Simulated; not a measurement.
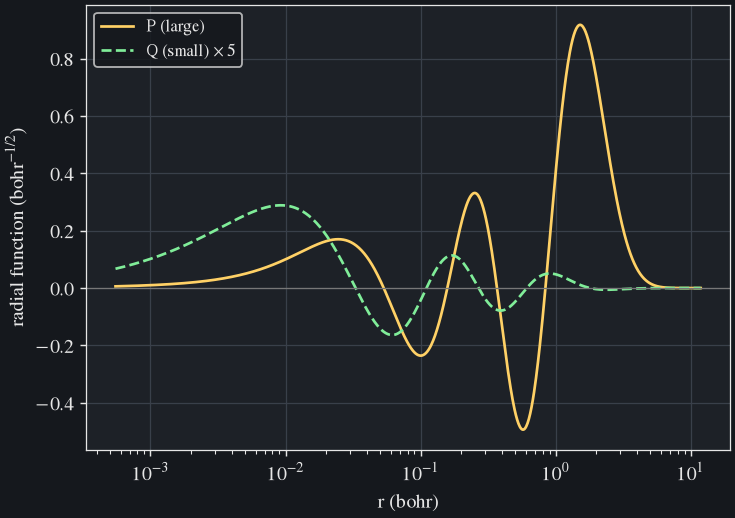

Pa⁺ (Z = 91, 90 electrons) in the configuration [Rn] 5f2 7s2 (5f5/2: 2). Level of theory: Dirac Kohn-Sham, PBEsol, spin-unpolarised, spherical densities, point nucleus. Computed with the in-house radial solver.

```
Z 91
configuration [Hg] 5f2 6p2 6p4 7s2
relativity Dirac
functional pbe_sol,pbe_sol
spin unpolarised
j_filling energy
nucleus point
c 137.035999084
```

The plot shows the large and small radial components of one occupied spinor.

Which spinor (n, l, j) is it?

It is 6p1/2. The spinor has κ = 1: the large component has l = 1 and 4 radial nodes (r = 0.0533, 0.158, 0.368 and 0.839 bohr), the small one has l = 0. The small component carries 0.022 % of the norm; ⟨r⟩ = 1.69 bohr and the eigenvalue is −35.7 eV. The nodes of P give n − l − 1 and its extent picks the shell; Q has as many nodes as P for κ < 0 and one more for κ > 0.

The run behind this needed 0.25 s of wall time on one thread (processor not recorded).
